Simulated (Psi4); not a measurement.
**C6H12 (cyclohexane): TPSS/6-31G(d) (spherical functions)**

Aim: the energy change on altering one bond length of C6H12 (cyclohexane) at TPSS/6-31G* (spherical functions), from 2 runs. 

The calculation is run with Psi4 1.11.

### Step 1. Starting point

The species is C6H12 (18 atoms), meant as a singlet with charge 0. As SMILES, `C1CCCCC1`. The coordinates come from a PBE0-D4/def2-TZVP relaxation. This is one conformer, not always the lowest.

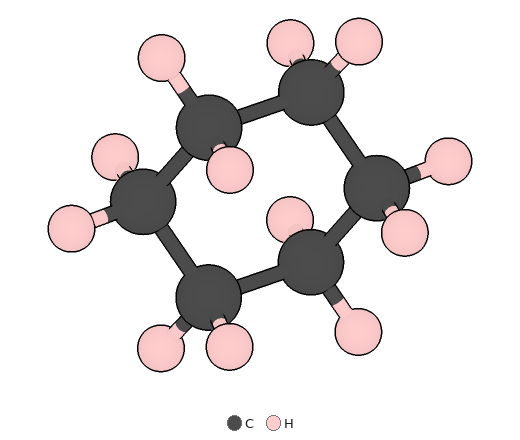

Viewed from a chosen angle; carbon dark grey, hydrogen pink.

### Step 2. Energy and gradient at TPSS/6-31G(d) (spherical functions)

calc.dat

```
memory 2.2 GB

molecule geom {
  0 1
  C
  C 1 r2
  C 2 r3 1 a3
  C 3 r4 2 a4 1 d4
  C 4 r5 3 a5 2 d5
  C 5 r6 4 a6 3 d6
  H 1 r7 2 a7 3 d7
  H 1 r8 7 a8 6 d8
  H 2 r9 3 a9 4 d9
  H 2 r10 9 a10 3 d10
  H 3 r11 2 a11 9 d11
  H 3 r12 11 a12 4 d12
  H 4 r13 5 a13 6 d13
  H 4 r14 13 a14 5 d14
  H 5 r15 6 a15 1 d15
  H 5 r16 15 a16 6 d16
  H 6 r17 5 a17 15 d17
  H 6 r18 17 a18 1 d18

  r2 = 1.522984
  r3 = 1.522974
  a3 = 111.3531
  r4 = 1.522986
  a4 = 111.3529
  d4 = -55.07472
  r5 = 1.522984
  a5 = 111.34774
  d5 = 55.07173
  r6 = 1.522974
  a6 = 111.3531
  d6 = -55.07183
  r7 = 1.097596
  a7 = 109.0952
  d7 = -65.39161
  r8 = 1.094251
  a8 = 106.47732
  d8 = -119.08179
  r9 = 1.094242
  a9 = 110.34655
  d9 = -177.97446
  r10 = 1.097603
  a10 = 106.48215
  d10 = 118.25908
  r11 = 1.097604
  a11 = 109.08868
  d11 = -57.52447
  r12 = 1.094241
  a12 = 106.48272
  d12 = 119.08312
  r13 = 1.094251
  a13 = 110.3443
  d13 = -177.96199
  r14 = 1.097596
  a14 = 106.47732
  d14 = 118.26297
  r15 = 1.094242
  a15 = 110.34655
  d15 = 177.97446
  r16 = 1.097603
  a16 = 106.48215
  d16 = -118.25908
  r17 = 1.097604
  a17 = 109.08868
  d17 = 57.52447
  r18 = 1.094241
  a18 = 106.48272
  d18 = -119.08312
  symmetry c1
  no_reorient
  no_com
}

set basis 6-31G*
set puream true
set e_convergence 1e-09
set d_convergence 1e-08
set scf_type pk
set dft_radial_points 99
set dft_spherical_points 590

e_tot, wfn = gradient('tpss', return_wfn=True)
print_variables()
```

Started as:

```sh
$ psi4 calc.dat calc.out -n 1
```

calc.out:

```text
Psi4 1.11 release

gradient() will perform analytic gradient computation.

   => Loading Basis Set <=

    Name: 6-31G*
    Role: ORBITAL
    Keyword: BASIS

         ---------------------------------------------------------
                                   SCF
                              RKS Reference
                        1 Threads,   2098 MiB Core
         ---------------------------------------------------------

  ==> Geometry <==

    Molecular point group: c1
    Full point group: C1

    Geometry (in Angstrom), charge = 0, multiplicity = 1:

       Center              X                  Y                   Z               Mass
    ------------   -----------------  -----------------  -----------------  -----------------
         C            0.581489463880     1.115292046183    -0.761556119311    12.000000000000
         C            0.581489463880     1.115292046183     0.761427880689    12.000000000000
         C            0.581489463880    -0.303136150538     1.315964854588    12.000000000000
         C           -0.581489649198    -1.115291900017     0.761556181017    12.000000000000
         C           -0.581489486158    -1.115292082427    -0.761427818983    12.000000000000
         C           -0.581489285054     0.303136047877    -1.315964962769    12.000000000000
         H            1.524487949429     0.683386588931    -1.120622285168     1.007825032230
         H            0.545002631951     2.140635156326    -1.141984126401     1.007825032230
         H            1.442915687725     1.672552251926     1.141916354274     1.007825032230
         H           -0.312689086214     1.641005859743     1.120317908960     1.007825032230
         H            1.524408747943    -0.794814747996     1.044137848278     1.007825032230
         H            0.545221330980    -0.284153352537     2.409439884937     1.007825032230
         H           -0.545002965242    -2.140634943315     1.141984382463     1.007825032230
         H           -1.524488107912    -0.683386263402     1.120622201601     1.007825032230
         H           -1.442915560319    -1.672552340326    -1.141916555064     1.007825032230
         H            0.312689205124    -1.641005932137    -1.120317442530     1.007825032230
         H           -1.524408676769     0.794814670684    -1.044138375735     1.007825032230
         H           -0.545220814137     0.284152965649    -2.409439976973     1.007825032230

  Running in c1 symmetry.

  Rotational constants: A =      0.14531  B =      0.14530  C =      0.08305 [cm^-1]
  Rotational constants: A =   4356.32708  B =   4356.02386  C =   2489.64323 [MHz]
  Nuclear repulsion =  256.997833298386126

  Charge       = 0
  Multiplicity = 1
  Electrons    = 48
  Nalpha       = 24
  Nbeta        = 24

  ==> Algorithm <==

  SCF Algorithm Type is PK.
  DIIS enabled.
  MOM disabled.
  Fractional occupation disabled.
  Guess Type is SAD.
  Energy threshold   = 1.00e-09
  Density threshold  = 1.00e-08
  Integral threshold = 1.00e-12

  ==> Primary Basis <==

  Basis Set: 6-31G*
    Blend: 6-31G*
    Number of shells: 60
    Number of basis functions: 108
    Number of Cartesian functions: 114
    Spherical Harmonics?: true
    Max angular momentum: 2

  ==> DFT Potential <==

   => LibXC <=

    Version 7.1.2

   => Composite Functional: TPSS <=

    TPSS Meta-GGA XC Functional

    Deriv               =              1
    GGA                 =           TRUE
    Meta                =           TRUE

    Exchange Hybrid     =          FALSE
    MP2 Hybrid          =          FALSE

   => Exchange Functionals <=

    1.0000   XC_MGGA_X_TPSS

   => Correlation Functionals <=

    1.0000   XC_MGGA_C_TPSS

   => LibXC Density Thresholds  <==

    XC_MGGA_C_TPSS:  1.00E-15
    XC_MGGA_X_TPSS:  1.00E-15

   => Molecular Quadrature <=

    Radial Scheme          =       TREUTLER
    Pruning Scheme         =           NONE
    Nuclear Scheme         =       TREUTLER

    Blocking Scheme        =         OCTREE
    BS radius alpha        =              1
    Pruning alpha          =              1
    Radial Points          =             99
    Spherical Points       =            590
    Total Points           =         963275
    Total Blocks           =           6514
    Max Points             =            256
    Max Functions          =            108
    Weights Tolerance      =       1.00E-15

  ==> Integral Setup <==

  Using in-core PK algorithm.
   Calculation information:
      Number of atoms:                  18
      Number of AO shells:              60
      Number of primitives:            138
      Number of atomic orbitals:       114
      Number of basis functions:       108

      Integral cutoff                 1.00e-12
      Number of threads:                 1

  Performing in-core PK
  Using 34650882 doubles for integral storage.
  We computed 1604927 shell quartets total.
  Whereas there are 1675365 unique shell quartets.

  ==> DiskJK: Disk-Based J/K Matrices <==

    J tasked:                  Yes
    K tasked:                   No
    wK tasked:                  No
    Memory [MiB]:             1037
    Schwarz Cutoff:          1E-12

  Cached 7.7% of DFT collocation blocks in 0.496 [GiB].

  Minimum eigenvalue in the overlap matrix is 5.2939950525E-03.
  Reciprocal condition number of the overlap matrix is 8.6235630684E-04.
    Using symmetric orthogonalization.

  ==> Pre-Iterations <==

  SCF Guess: Superposition of Atomic Densities via on-the-fly atomic UHF (no occupation information).

   -------------------------
    Irrep   Nso     Nmo
   -------------------------
     A        108     108
   -------------------------
    Total     108     108
   -------------------------

  ==> Iterations <==

                        Total Energy        Delta E     RMS |[F,P]|

   @RKS iter SAD:  -235.34446726874501   -2.35344e+02   0.00000e+00
   @RKS iter   1:  -235.29969113683669    4.47761e-02   9.70498e-03 DIIS/ADIIS
   @RKS iter   2:  -234.51253150472184    7.87160e-01   1.45722e-02 DIIS/ADIIS
   @RKS iter   3:  -235.90880088805525   -1.39627e+00   9.46757e-04 DIIS/ADIIS
   @RKS iter   4:  -235.91367040852379   -4.86952e-03   2.39715e-04 DIIS/ADIIS
   @RKS iter   5:  -235.91401610758143   -3.45699e-04   1.52836e-05 DIIS
   @RKS iter   6:  -235.91401767759203   -1.57001e-06   1.47496e-06 DIIS
   @RKS iter   7:  -235.91401769209634   -1.45043e-08   1.15935e-07 DIIS
   @RKS iter   8:  -235.91401769218518   -8.88463e-11   3.38440e-08 DIIS
   @RKS iter   9:  -235.91401769219152   -6.33804e-12   1.44684e-08 DIIS
   @RKS iter  10:  -235.91401769219112    3.97904e-13   5.26085e-10 DIIS
  Energy and wave function converged.

  ==> Post-Iterations <==

   Electrons on quadrature grid:
      Ntotal   =   47.9999972995 ; deviation = -2.701e-06

    Orbital Energies [Eh]
    ---------------------

    Doubly Occupied:

       1A     -9.978721     2A     -9.978707     3A     -9.978707
       4A     -9.978632     5A     -9.978632     6A     -9.978557
       7A     -0.764604     8A     -0.677631     9A     -0.677628
      10A     -0.549442    11A     -0.549437    12A     -0.497708
      13A     -0.431218    14A     -0.393623    15A     -0.387953
      16A     -0.387943    17A     -0.331566    18A     -0.331563
      19A     -0.322885    20A     -0.296503    21A     -0.296487
      22A     -0.272918    23A     -0.253720    24A     -0.253717

    Virtual:

      25A      0.076576    26A      0.097601    27A      0.125771
      28A      0.125785    29A      0.152685    30A      0.160521
      31A      0.161148    32A      0.161152    33A      0.171839
      34A      0.171843    35A      0.174621    36A      0.174645
      37A      0.224548    38A      0.224554    39A      0.237259
      40A      0.264737    41A      0.264742    42A      0.274078
      43A      0.499004    44A      0.510739    45A      0.528533
      46A      0.528651    47A      0.528660    48A      0.568440
      49A      0.568446    50A      0.625279    51A      0.625284
      52A      0.658965    53A      0.708874    54A      0.708882
      55A      0.729443    56A      0.737751    57A      0.815189
      58A      0.815234    59A      0.845519    60A      0.845525
      61A      0.860443    62A      0.874601    63A      0.892084
      64A      0.892150    65A      0.920004    66A      0.920010
      67A      0.961420    68A      0.973885    69A      0.973886
      70A      0.999496    71A      1.009557    72A      1.161271
      73A      1.161315    74A      1.351094    75A      1.351119
      76A      1.390086    77A      1.390252    78A      1.542962
      79A      1.550430    80A      1.674693    81A      1.674724
      82A      1.704392    83A      1.714659    84A      1.874942
      85A      1.874967    86A      1.910482    87A      1.910695
      88A      1.977713    89A      1.977789    90A      2.001349
      91A      2.025507    92A      2.061434    93A      2.139366
      94A      2.139389    95A      2.276622    96A      2.276628
      97A      2.351058    98A      2.351100    99A      2.394126
     100A      2.399262   101A      2.399352   102A      2.405531
     103A      2.612618   104A      2.612631   105A      2.666367
     106A      2.684501   107A      2.684511   108A      2.756648

    Final Occupation by Irrep:
              A
    DOCC [    24 ]
    NA   [    24 ]
    NB   [    24 ]

  @RKS Final Energy:  -235.91401769219112

   => Energetics <=

    Nuclear Repulsion Energy =            256.9978332983861264
    One-Electron Energy =                -825.1608681907032405
    Two-Electron Energy =                 369.4874134024246928
    DFT Exchange-Correlation Energy =     -37.2383962022987092
    Empirical Dispersion Energy =           0.0000000000000000
    VV10 Nonlocal Energy =                  0.0000000000000000
    Total Energy =                       -235.9140176921911234

Computation Completed

Properties will be evaluated at   0.000000,   0.000000,   0.000000 [a0]

Properties computed using the SCF density matrix

 Multipole Moments:

 ------------------------------------------------------------------------------------
     Multipole            Electronic (a.u.)      Nuclear  (a.u.)        Total (a.u.)
 ------------------------------------------------------------------------------------

 L = 1.  Multiply by 2.5417464519 to convert [e a0] to [Debye]
 Dipole X            :         -0.0000003            0.0000003            0.0000000
 Dipole Y            :          0.0000001           -0.0000001            0.0000000
 Dipole Z            :          0.0000002           -0.0000002            0.0000000
 Magnitude           :                                                    0.0000000

 ------------------------------------------------------------------------------------

	total time  =        104 seconds =       1.73 minutes

         ------------------------------------------------------------
                                   SCF GRAD
         ------------------------------------------------------------

  ==> Geometry <==

    Molecular point group: c1
    Full point group: C1

    Geometry (in Angstrom), charge = 0, multiplicity = 1:

       Center              X                  Y                   Z               Mass
    ------------   -----------------  -----------------  -----------------  -----------------
         C            0.581489463880     1.115292046183    -0.761556119311    12.000000000000
         C            0.581489463880     1.115292046183     0.761427880689    12.000000000000
         C            0.581489463880    -0.303136150538     1.315964854588    12.000000000000
         C           -0.581489649198    -1.115291900017     0.761556181017    12.000000000000
         C           -0.581489486158    -1.115292082427    -0.761427818983    12.000000000000
         C           -0.581489285054     0.303136047877    -1.315964962769    12.000000000000
         H            1.524487949429     0.683386588931    -1.120622285168     1.007825032230
         H            0.545002631951     2.140635156326    -1.141984126401     1.007825032230
         H            1.442915687725     1.672552251926     1.141916354274     1.007825032230
         H           -0.312689086214     1.641005859743     1.120317908960     1.007825032230
         H            1.524408747943    -0.794814747996     1.044137848278     1.007825032230
         H            0.545221330980    -0.284153352537     2.409439884937     1.007825032230
         H           -0.545002965242    -2.140634943315     1.141984382463     1.007825032230
         H           -1.524488107912    -0.683386263402     1.120622201601     1.007825032230
         H           -1.442915560319    -1.672552340326    -1.141916555064     1.007825032230
         H            0.312689205124    -1.641005932137    -1.120317442530     1.007825032230
         H           -1.524408676769     0.794814670684    -1.044138375735     1.007825032230
         H           -0.545220814137     0.284152965649    -2.409439976973     1.007825032230

  Nuclear repulsion =  256.997833298386126

  ==> Basis Set <==

  Basis Set: 6-31G*
    Blend: 6-31G*
    Number of shells: 60
    Number of basis functions: 108
    Number of Cartesian functions: 114
    Spherical Harmonics?: true
    Max angular momentum: 2

  ==> DirectJKGrad: Integral-Direct SCF Gradients <==

    Gradient:                    1
    J tasked:                  Yes
    K tasked:                   No
    wK tasked:                  No
    Integrals threads:           1
    Schwarz Cutoff:          1E-12

  ==> DFT Potential <==

   => LibXC <=

    Version 7.1.2

   => Composite Functional: TPSS <=

    TPSS Meta-GGA XC Functional

    Deriv               =              1
    GGA                 =           TRUE
    Meta                =           TRUE

    Exchange Hybrid     =          FALSE
    MP2 Hybrid          =          FALSE

   => Exchange Functionals <=

    1.0000   XC_MGGA_X_TPSS

   => Correlation Functionals <=

    1.0000   XC_MGGA_C_TPSS

   => LibXC Density Thresholds  <==

    XC_MGGA_C_TPSS:  1.00E-15
    XC_MGGA_X_TPSS:  1.00E-15

   => Molecular Quadrature <=

    Radial Scheme          =       TREUTLER
    Pruning Scheme         =           NONE
    Nuclear Scheme         =       TREUTLER

    Blocking Scheme        =         OCTREE
    BS radius alpha        =              1
    Pruning alpha          =              1
    Radial Points          =             99
    Spherical Points       =            590
    Total Points           =         963275
    Total Blocks           =           6514
    Max Points             =            256
    Max Functions          =            108
    Weights Tolerance      =       1.00E-15

  -Total Gradient:
     Atom            X                  Y                   Z
    ------   -----------------  -----------------  -----------------
       1       -0.004531368963    -0.003423663404     0.003875770678
       2       -0.000196760347    -0.005676808725    -0.003871527819
       3       -0.004537191286     0.002371821326    -0.004583703808
       4        0.004531332775     0.003423676550    -0.003875773908
       5        0.000196724761     0.005676809576     0.003871512576
       6        0.004537256591    -0.002371823215     0.004583717558
       7       -0.003486398106     0.001506172919     0.001362366280
       8        0.000030778303    -0.004034548464     0.001560381788
       9       -0.003326326195    -0.002288884150    -0.001562108448
      10        0.003220501976    -0.002002972755    -0.001370076877
      11       -0.003487941350     0.001815466608     0.000891564794
      12        0.000027354125    -0.000014623463    -0.004329673069
      13       -0.000030769291     0.004034554201    -0.001560372338
      14        0.003486381492    -0.001506186918    -0.001362381331
      15        0.003326328952     0.002288880379     0.001562096944
      16       -0.003220500234     0.002002974258     0.001370092086
      17        0.003487952544    -0.001815456506    -0.000891559683
      18       -0.000027355756     0.000014611792     0.004329674564

	total time  =         20 seconds =       0.33 minutes

  Variable Map:
  ----------------------------------------------------------------------------
  "CURRENT ENERGY"              =>    -235.914017692191
  "CURRENT REFERENCE ENERGY"    =>    -235.914017692191
  "DD SOLVATION ENERGY"         =>       0.000000000000
  "DFT FUNCTIONAL TOTAL ENERGY" =>    -235.914017692191
  "DFT TOTAL ENERGY"            =>    -235.914017692191
  "DFT VV10 ENERGY"             =>       0.000000000000
  "DFT XC ENERGY"               =>     -37.238396202299
  "GRID ELECTRONS ALPHA"        =>      23.999998649749
  "GRID ELECTRONS BETA"         =>      23.999998649749
  "GRID ELECTRONS TOTAL"        =>      47.999997299497
  "NUCLEAR REPULSION ENERGY"    =>     256.997833298386
  "ONE-ELECTRON ENERGY"         =>    -825.160868190703
  "PCM POLARIZATION ENERGY"     =>       0.000000000000
  "PE ENERGY"                   =>       0.000000000000
  "SCF ITERATION ENERGY"        =>    -235.914017692191
  "SCF ITERATIONS"              =>      10.000000000000
  "SCF TOTAL ENERGY"            =>    -235.914017692191
  "TWO-ELECTRON ENERGY"         =>     369.487413402425
  "XC GRID RADIAL POINTS"       =>      99.000000000000
  "XC GRID SPHERICAL POINTS"    =>     590.000000000000
  "XC GRID TOTAL POINTS"        =>  963275.000000000000

  Array Variable Map:
  ----------------------------------------------------------------------------
  "CURRENT DIPOLE"              =>       0.000000025010 ... 0.000000002050 1 by 3
  "CURRENT GRADIENT"            =>      -0.004531368963 ... 0.004329674564 18 by 3
  "DFT TOTAL GRADIENT"          =>      -0.004531368963 ... 0.004329674564 18 by 3
  "SCF DIPOLE"                  =>       0.000000025010 ... 0.000000002050 1 by 3
  "SCF TOTAL ENERGIES"          =>    -235.344467268745 ... -235.914017692191 1 by 11
  "SCF TOTAL GRADIENT"          =>      -0.004531368963 ... 0.004329674564 18 by 3

    Psi4 run time: 0:02:04.17
```

Wall time 2.1 min (1 thread of AMD EPYC 7R43 (Zen 3), shared host); peak memory 1.1 GiB.

[end of part 1 of 2]
